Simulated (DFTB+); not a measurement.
**C$_{3}$H$_{10}$InN: energy and gradient calculation**

C$_{3}$H$_{10}$InN, computed with GFN1-xTB, R-SCC, dispersion built in (DFTB+ 25.1).

The geometry: force field.

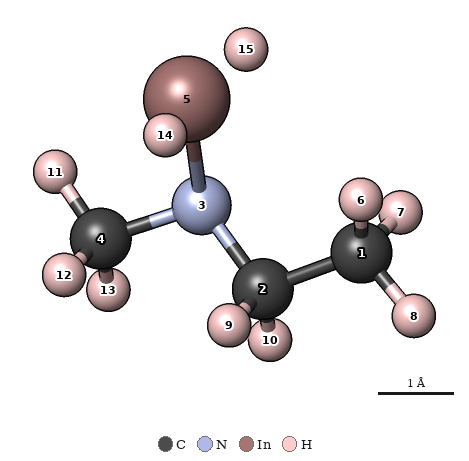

Figure 1. The structure (ball-and-stick view, seen at a tilt; atoms are numbered from 1 in the order of the input). Sticks mark near contacts.

### Input file (dftb_in.hsd)
```
Geometry = xyzFormat {
  <<< "geo.xyz"
}

Hamiltonian = xTB {
  Method = "GFN1-xTB"
  SCCTolerance = 0.01
}

Analysis = {
  PrintForces = Yes
}

Options = {
  WriteResultsTag = Yes
}

InputVersion = 25.1
```

### File geo.xyz
```
15

C     -0.077300     1.508100    -1.070500
C     -0.168800     0.035500    -0.945900
N     -0.413800    -0.318400     0.443200
C     -0.340400    -1.762000     0.607200
In     1.323900     0.507400     1.707500
H      0.703000     1.986000    -0.473000
H     -1.060700     1.994300    -0.737400
H      0.076300     1.845600    -2.152200
H      0.805900    -0.361600    -1.262000
H     -0.990400    -0.355900    -1.551200
H     -0.590400    -2.017100     1.701000
H      0.572000    -2.212700     0.312900
H     -1.296900    -2.182200     0.003200
H      2.043800     0.204100     1.343100
H     -0.608000     1.077900     2.103500
```

Launched with:
```bash
dftb+ > dftb.out
```

### What the program printed
```
|  DFTB+ development version (commit: a23bfb2)

Reading input file 'dftb_in.hsd'
Parser version: 14

--------------------------------------------------------------------------------

Processed input in HSD format written to 'dftb_pin.hsd'

Starting initialization...
--------------------------------------------------------------------------------
OpenMP threads:              1
Chosen random seed:          197293291
Current stacksize:           unlimited
Mode:                        Static calculation
Self consistent charges:     Yes
SCC-tolerance:                 0.100000E-01
Max. scc iterations:                    100
Shell resolved Hubbard:      Yes
Spin polarisation:           No
Nr. of up electrons:            15.000000
Nr. of down electrons:          15.000000
Periodic boundaries:         No
Electronic solver:           Relatively robust
Mixer:                       Broyden mixer
Mixing parameter:                  0.200000
Nr. of chrg. vec. in memory:            100
Max. SCC-cycles:                        100
tblite library version:      0.3.0
-> parametrization:          GFN1-xTB
-> repulsion:                Yes
-> dispersion:               Yes
-> halogen bonding:          Yes
-> electrostatics:           Yes
   -> isotropic:             Yes
   -> anisotropic:           No
   -> third-order:           Yes
Electronic temperature:              0.950045E-03 H      0.258520E-01 eV
Initial charges:             Set automatically (system chrg:   0.000E+00)
Included shells:             C:  s, p
                             N:  s, p
                            In:  s, p, d
                             H:  s, s2
Extra options:
                             Mulliken analysis
                             Force calculation
Force type                   original

--------------------------------------------------------------------------------

***  Geometry step: 0

 iSCC Total electronic   Diff electronic      SCC error
    1   -0.16277737E+02    0.00000000E+00    0.16890662E+01
    2   -0.16395541E+02   -0.16277737E+02    0.11039786E+01
    3   -0.16391325E+02   -0.11780362E+00    0.43801859E+00
    4   -0.16448727E+02    0.42154842E-02    0.38361148E+00
    5   -0.16461068E+02   -0.57401818E-01    0.60457222E-01
    6   -0.16461935E+02   -0.12341095E-01    0.23731638E-01
    7   -0.16462020E+02   -0.86624806E-03    0.11933486E-01
    8   -0.16462036E+02   -0.85213196E-04    0.10985498E-02

Total Energy:                      -14.4270277084 H         -392.5794 eV
Extrapolated to 0K:                -14.4270277084 H         -392.5794 eV
Total Mermin free energy:          -14.4270277084 H         -392.5794 eV
Force related energy:              -14.4270277084 H         -392.5794 eV

--------------------------------------------------------------------------------
--------------------------------------------------------------------------------
SCC                                    +       0.01 ( 51.0%)       0.01 ( 56.5%)
--------------------------------------------------------------------------------
Missing                                +       0.01 ( 49.0%)       0.01 ( 43.5%)
Total                                  =       0.02 (100.0%)       0.02 (100.0%)
--------------------------------------------------------------------------------
```

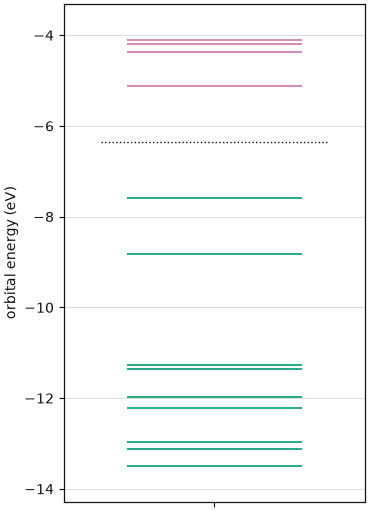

Figure 2. Orbital energies near the frontier; the dotted line parts filled from empty levels, and levels within 0.02 eV of each other stand side by side. Highest filled −7.60 eV, lowest empty −5.11 eV, 2.49 eV apart.

### Results in brief

```json
{"quantity": "outcome", "value": "converged"}
{"quantity": "Mermin free energy", "value": "−14.427028 hartree"}
{"quantity": "basis functions", "value": "45"}
{"quantity": "largest force", "value": "326.427 eV/Å"}
{"quantity": "HOMO", "value": "−7.60 eV"}
{"quantity": "LUMO", "value": "−5.11 eV"}
{"quantity": "dipole moment", "value": "9.07 D"}
{"quantity": "hardware", "value": "1 thread of AMD EPYC (Zen 3), 24 GiB of memory available, shared host"}
{"quantity": "peak memory", "value": "0.072 GiB"}
```

Settings noted for this run: scf_conv. These settings are looser than, or depart from, a standard set-up, so the numbers are not reference values for this system. Further notes kept with the run: overlapping atoms at the start.

Time and hardware: the DFTB+ run behind this (15 atoms in its input) took 0.08 s of wall time on one thread of AMD EPYC 7B13 (Zen 3). The machine was shared with other jobs.
